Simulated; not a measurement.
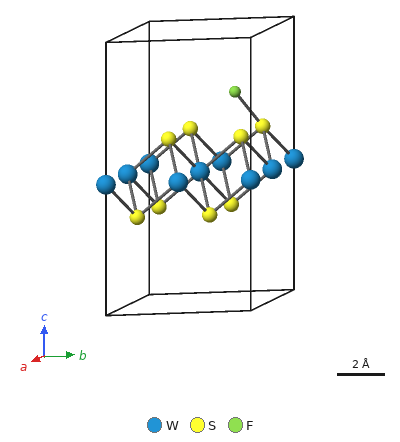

**Figure 1.** The input geometry (ball-and-stick view of the cell of the calculation, with the vacuum cut short, seen slightly off an axis). An atom can appear more than once, as a periodic image.

W4S8F: single-point calculation (part 1 of 2)

System: W4S8F (slab, 13 atoms in the cell).
Method: DFT, PBE, dispersion d3bj, plane waves, PAW, PAW set soft_1, spin-polarised.

Some settings of this run were made unusual or wrong on purpose.

### Input file
```yaml
crystal:
  lattice:
    - [6.3373531497, -1.0e-10, 0.0]
    - [-3.1686765748, 5.4883088204, 0.0]
    - [0.0, 0.0, 18.685733486]
  atoms:
    - { symbol: W, position: [0.0, 0.0, 0.2993121328] }
    - { symbol: W, position: [0.0, 0.5, 0.2993121328] }
    - { symbol: W, position: [0.5, 0.0, 0.2993121328] }
    - { symbol: W, position: [0.5, 0.5, 0.2993121328] }
    - { symbol: S, position: [0.1666666667, 0.3333333333, 0.3845572073] }
    - { symbol: S, position: [0.1666666667, 0.8333333333, 0.3845572073] }
    - { symbol: S, position: [0.6666666667, 0.3333333333, 0.3845572073] }
    - { symbol: S, position: [0.6666666667, 0.8333333333, 0.3845572073] }
    - { symbol: S, position: [0.3333333333, 0.1666666667, 0.2140670583] }
    - { symbol: S, position: [0.3333333333, 0.6666666667, 0.2140670583] }
    - { symbol: S, position: [0.8333333333, 0.1666666667, 0.2140670583] }
    - { symbol: S, position: [0.8333333333, 0.6666666667, 0.2140670583] }
    - { symbol: F, position: [0.25, 0.6666666667, 0.4700794632], spin: 1.0 }
basis:
  ecutwfc: 30
kpoints:
  mp_grid: { grid: [6, 6, 1] }
hamiltonian:
  xc: pbe
  pseudopotentials: { kind: paw, paw: { folder: soft_1 } }
  dispersion: d3bj
scf:
  occupations: { method: gaussian, width: 0.1 }
  max_iter: 80
output:
  forces: true
  eigenvalues: true
magnetization:
  spin_polarized: true
efield:
  axis: 3
  dipole_correction: true
  ramp_width: 0.04
```

Launch command:
```bash
dft run input.yaml --threads 4 --pin off --max-ram 12288MiB --backend cpu --events-out ev --progress --plain --runs-dir out
```

### The program's output
```
Warning: basis.ecutwfc = 30 eV is below the records' recommended 420 eV, and the density's cutoff is lower with it unless basis.ecutrho_ratio is high enough to keep the records' density cutoff: compare with a run at a higher cutoff
Engine: dft, aarch64-unknown-linux-gnu
Pseudopotentials: kind: paw
Pseudopotential: W, paw, valence charge 14, recommended cutoff 420 eV (normal), [file]
Pseudopotential: S, paw, valence charge 6, recommended cutoff 420 eV (normal), [file]
Pseudopotential: F, paw, valence charge 7, recommended cutoff 420 eV (normal), [file]
Functional definition: PBE
  parameter kappa = 0.804
  parameter beta = 0.06672455060314922
  exchange = pbe_x(kappa = kappa, mu = beta*pi^2/3)
  correlation = pbe_c(beta = beta)
Crystal: 13 atoms, lattice volume = 649.915 Å³
Basis set: ecut = 30 eV, 227 PW (Γ), exchange–correlation on 24×24×72 points (8 copies of the dense FFT grid, shifted against one another)
Bands: 69, of which v1, the nominal top of the filled ones, is band 56 counted from 1 (55 counted from 0)
Symmetry: 1 space group operations
k-points: 20 of 36 (time reversal used)
Non-local potential: W, projectors of the file, l = 0: 3, l = 1: 2, l = 2: 2, l = 3: 1
Non-local potential: S, projectors of the file, l = 0: 2, l = 1: 2, l = 2: 1
Non-local potential: F, projectors of the file, l = 0: 2, l = 1: 2, l = 2: 1
PAW form: soft (Blöchl's): semilocal exchange-correlation on the pseudo side does not see the compensation charge
PAW one-centre angular grid: W, 590 points (default); XC on 64 Gauss nodes
PAW one-centre angular grid: S, 110 points (default); XC on 64 Gauss nodes
PAW one-centre angular grid: F, 110 points (default); XC on 64 Gauss nodes
Initial density: superposition of atomic densities (neutral atoms: chi_scale 0, normalization atom)
Starting moments: Σ|m| = 1 μB on 1 of 13 sites
Initial wavefunctions: pseudopotential atomic-orbital guess
Functional: x = pbe(κ = 0.804, μ = 0.2195149727645171), c = pbe(β = 0.06672455060314922)
SCF iter   1: F=—  HF=-48133.379882 eV  |F-HF|=—  |Δ(HF+E_count)|=         —  Δρ=2.11e-1 (↑2.11e-1 ↓1.99e-1)  dr2=2.48e3  dr2_m=1.14e0  M=-0.085 μB ∫|m|=0.285 μB  β_m=0.30  ethr=3.10e-3  p=0.400 e·Å  D=1.11e-1 V/Å  ΔV_dip=-2.08 eV  dr2_dipole=9.08e1  V_vac-E_F(+/−)=-2.13/-0.34 eV  ⟨swp⟩=1.0  Hψ=9646  notcnv=0
Mixer restart at iter 1: flushing history
efield: sawtooth ramp at fractional position 0.8221 (placed from the atoms, in the widest stretch of the axis that holds none; the zero of the levels goes with the place), width 0.0400; the density the first Hamiltonian is built on has a dipole p = 0.400 e·Å; the dipole correction subtracts the counter field D = 1.11e-1 V/Å, which shifts the + side's vacuum level by -2.08 eV against the − side's; the planar-averaged density in the ramp window peaks in size at 6.3e-3 e/Å³
preconditioner: auto → LDOS  [metal: Δε(μ)=0.001 eV  Ē_g=7.550 eV  σ=0.100 eV  W_gap=0.01  n_scr=84 (ndim 8)  ℏωp=12.8 eV  f_vac=0.438  D(μ)=14.40/eV (n_scr^D=70)]
spin=Collinear: LDOS preconditioning applied to the charge; magnetization (m = ρ↑ − ρ↓) channel mixes plain (no charge-response kernel on spin).
SCF iter   2: F=—  HF=-47686.911077 eV  |F-HF|=—  |Δ(HF+E_count)|=    4.46e2  Δρ=1.56e-1 (↑1.56e-1 ↓1.48e-1)  dr2=1.37e3  dr2_m=5.63e-1  M=-0.107 μB ∫|m|=0.225 μB  β_m=0.65  ethr=3.10e-3  p=0.158 e·Å  D=4.40e-2 V/Å  ΔV_dip=-0.82 eV  dr2_dipole=2.23e1  V_vac-E_F(+/−)=-0.89/-0.22 eV  ⟨swp⟩=4.4  Hψ=8189  notcnv=0  defer=133
density mixer auto → msr1: a metal under ldos (density of states about μ 1.06 of a free-electron gas's, 84 screened modes)
SCF iter   3: F=—  HF=-47022.211481 eV  |F-HF|=—  |Δ(HF+E_count)|=    6.65e2  Δρ=2.07e-2 (↑2.07e-2 ↓2.07e-2)  dr2=1.44e2  dr2_m=1.56e-3  M=-0.154 μB ∫|m|=0.162 μB  β_m=0.82  ethr=3.10e-3  p=0.193 e·Å  D=5.37e-2 V/Å  ΔV_dip=-1.00 eV  dr2_dipole=8.98e0  V_vac-E_F(+/−)=0.14/0.98 eV  ⟨swp⟩=8.5  Hψ=12593  notcnv=0  defer=170
SCF iter   4: F=—  HF=-46990.048505 eV  |F-HF|=—  |Δ(HF+E_count)|=    3.22e1  Δρ=1.02e-2 (↑1.02e-2 ↓1.01e-2)  dr2=4.19e1  dr2_m=1.39e-3  M=-0.034 μB ∫|m|=0.036 μB  β_m=0.91  ethr=3.10e-3  p=0.229 e·Å  D=6.37e-2 V/Å  ΔV_dip=-1.19 eV  dr2_dipole=2.95e-1  V_vac-E_F(+/−)=0.65/1.76 eV  ⟨swp⟩=9.2  Hψ=9265  notcnv=0  defer=243
SCF iter   5: F=—  HF=-46976.901114 eV  |F-HF|=—  |Δ(HF+E_count)|=    1.31e1  Δρ=3.79e-3 (↑3.64e-3 ↓3.79e-3)  dr2=1.46e1  dr2_m=1.18e-4  M=0.000 μB ∫|m|=0.006 μB  β_m=0.96  ethr=3.10e-3  p=1.485 e·Å  D=4.14e-1 V/Å  ΔV_dip=-7.73 eV  dr2_dipole=1.30e0  V_vac-E_F(+/−)=-0.70/6.84 eV  ⟨swp⟩=9.0  Hψ=9499  notcnv=0  defer=280
SCF iter   6: F=—  HF=-46974.244867 eV  |F-HF|=—  |Δ(HF+E_count)|=    2.66e0  Δρ=2.58e-3 (↑2.51e-3 ↓2.58e-3)  dr2=8.43e0  dr2_m=2.03e-5  M=0.002 μB ∫|m|=0.006 μB  β_m=0.98  ethr=3.10e-3  p=2.565 e·Å  D=7.14e-1 V/Å  ΔV_dip=-13.34 eV  dr2_dipole=4.42e0  V_vac-E_F(+/−)=-0.04/12.96 eV  ⟨swp⟩=9.4  Hψ=7354  notcnv=0  defer=287
SCF iter   7: F=—  HF=-46973.712777 eV  |F-HF|=—  |Δ(HF+E_count)|=   5.32e-1  Δρ=2.37e-3 (↑2.28e-3 ↓2.37e-3)  dr2=6.86e0  dr2_m=3.01e-5  M=0.003 μB ∫|m|=0.005 μB  β_m=0.76  ethr=3.10e-3  p=2.788 e·Å  D=7.76e-1 V/Å  ΔV_dip=-14.50 eV  dr2_dipole=4.60e0  V_vac-E_F(+/−)=0.30/14.44 eV  ⟨swp⟩=3.1  Hψ=3252  notcnv=0  defer=290
SCF iter   8: F=—  HF=-46972.708258 eV  |F-HF|=—  |Δ(HF+E_count)|=    1.00e0  Δρ=2.14e-3 (↑2.07e-3 ↓2.14e-3)  dr2=5.62e0  dr2_m=1.76e-5  M=0.002 μB ∫|m|=0.004 μB  β_m=0.88  ethr=3.10e-3  p=2.604 e·Å  D=7.25e-1 V/Å  ΔV_dip=-13.55 eV  dr2_dipole=3.67e0  V_vac-E_F(+/−)=1.57/14.78 eV  ⟨swp⟩=9.1  Hψ=4841  notcnv=0  defer=294
SCF iter   9: F=—  HF=-46968.950078 eV  |F-HF|=—  |Δ(HF+E_count)|=    3.76e0  Δρ=1.27e-3 (↑1.26e-3 ↓1.27e-3)  dr2=1.62e0  dr2_m=3.44e-6  M=0.001 μB ∫|m|=0.008 μB  β_m=0.91  ethr=3.10e-3  p=1.556 e·Å  D=4.33e-1 V/Å  ΔV_dip=-8.09 eV  dr2_dipole=1.02e0  V_vac-E_F(+/−)=8.51/16.45 eV  ⟨swp⟩=10.7  Hψ=7878  notcnv=0  defer=308
SCF iter  10: F=—  HF=-46967.580798 eV  |F-HF|=—  |Δ(HF+E_count)|=    1.37e0  Δρ=3.81e-4 (↑3.81e-4 ↓3.74e-4)  dr2=4.07e-2  dr2_m=5.83e-6  M=-0.000 μB ∫|m|=0.003 μB  β_m=0.97  ethr=1.46e-3  p=-0.067 e·Å  D=-1.87e-2 V/Å  ΔV_dip=0.35 eV  dr2_dipole=7.20e-4  V_vac-E_F(+/−)=17.20/17.01 eV  ⟨swp⟩=7.8  Hψ=6515  notcnv=0  defer=320
SCF iter  11: F=—  HF=-46967.582248 eV  |F-HF|=—  |Δ(HF+E_count)|=   1.45e-3  Δρ=1.67e-4 (↑1.67e-4 ↓1.59e-4)  dr2=8.27e-3  dr2_m=2.16e-7  M=0.000 μB ∫|m|=0.001 μB  β_m=0.92  ethr=3.67e-5  p=-0.179 e·Å  D=-4.98e-2 V/Å  ΔV_dip=0.93 eV  dr2_dipole=5.33e-3  V_vac-E_F(+/−)=17.70/16.95 eV  ⟨swp⟩=5.0  Hψ=7203  notcnv=0  defer=297
SCF iter  12: F=—  HF=-46967.580613 eV  |F-HF|=—  |Δ(HF+E_count)|=   1.63e-3  Δρ=4.17e-5 (↑4.17e-5 ↓4.05e-5)  dr2=1.78e-4  dr2_m=3.65e-8  M=0.000 μB ∫|m|=0.000 μB  β_m=0.96  ethr=7.45e-6  p=-0.153 e·Å  D=-4.27e-2 V/Å  ΔV_dip=0.80 eV  dr2_dipole=1.08e-4  V_vac-E_F(+/−)=17.58/16.96 eV  ⟨swp⟩=3.7  Hψ=5445  notcnv=0  defer=293
SCF iter  13: F=—  HF=-46967.580615 eV  |F-HF|=—  |Δ(HF+E_count)|=   1.59e-6  Δρ=8.02e-6 (↑8.02e-6 ↓7.95e-6)  dr2=5.02e-6  dr2_m=3.31e-10  M=0.000 μB ∫|m|=0.000 μB  β_m=0.98  ethr=1.61e-7  p=-0.142 e·Å  D=-3.96e-2 V/Å  ΔV_dip=0.74 eV  dr2_dipole=1.19e-7  V_vac-E_F(+/−)=17.53/16.97 eV  ⟨swp⟩=4.2  Hψ=6277  notcnv=0  defer=292
SCF iter  14: F=—  HF=-46967.580615 eV  |F-HF|=—  |Δ(HF+E_count)|=   1.36e-7  Δρ=2.05e-6 (↑2.05e-6 ↓2.03e-6)  dr2=5.18e-7  dr2_m=2.74e-11  M=0.000 μB ∫|m|=0.000 μB  β_m=0.99  ethr=4.52e-9  p=-0.143 e·Å  D=-3.99e-2 V/Å  ΔV_dip=0.75 eV  dr2_dipole=6.16e-8  V_vac-E_F(+/−)=17.54/16.97 eV  ⟨swp⟩=4.8  Hψ=7203  notcnv=0  defer=292
SCF iter  15: F=-46967.580615 eV  HF=-46967.580615 eV  |F-HF|=4.22e-8  |Δ(HF+E_count)|=   3.83e-8  Δρ=4.74e-7 (↑4.74e-7 ↓4.71e-7)  dr2=3.76e-8  dr2_m=1.45e-12  M=0.000 μB ∫|m|=0.000 μB  ethr=9.01e-11  p=-0.143 e·Å  D=-3.99e-2 V/Å  ΔV_dip=0.75 eV  dr2_dipole=1.29e-8  V_vac-E_F(+/−)=17.54/16.97 eV  ⟨swp⟩=31.1  Hψ=30142  notcnv=0
WARN: efield: at this solve's end the planar-averaged density reaches 3.18e-3 e/Å³ inside the ramp window [0.7686, 0.9156] (bound 1e-5 e/Å³); the window's nearer edge stands 5.58 Å from this solve's nearest atom along the axis. Its work functions, free energy, forces, stress, dipole, levels and responses can be off, and this figure does not tell by how much. The cell may have no vacuum along `efield.axis`. A short vacuum, a low `basis.ecutwfc` or `basis.ecutrho_ratio` and negative occupations (`scf.occupations.method`) can put density there. See the manual's quickstart, § The vacuum guard
SCF 1 converged in 15 iterations: F = -46967.580615 eV  dr2 = 3.76e-8
  greatest PAW one-centre occupation: 0.916 electrons in one spin orbital (limit 2), on the W atom at site 1 (counted from 0), in its partial waves of l = 0
```

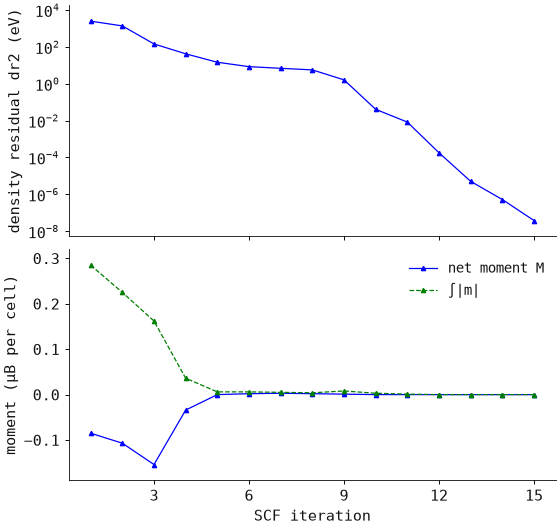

**Figure 2.** Convergence of the self-consistent field: density residual dr2 and magnetic moment against the SCF iteration. The residual falls at every step. The net moment goes from −0.1 to 0.0 μB per cell, and ∫|m| falls to zero.

Run time: the run behind this (13 atoms in its input) took 4.3 s of wall time on 4 threads of Arm Neoverse V2, with a peak memory of 0.34 GiB. The host was shared, so the time is rough. The program was a development build.
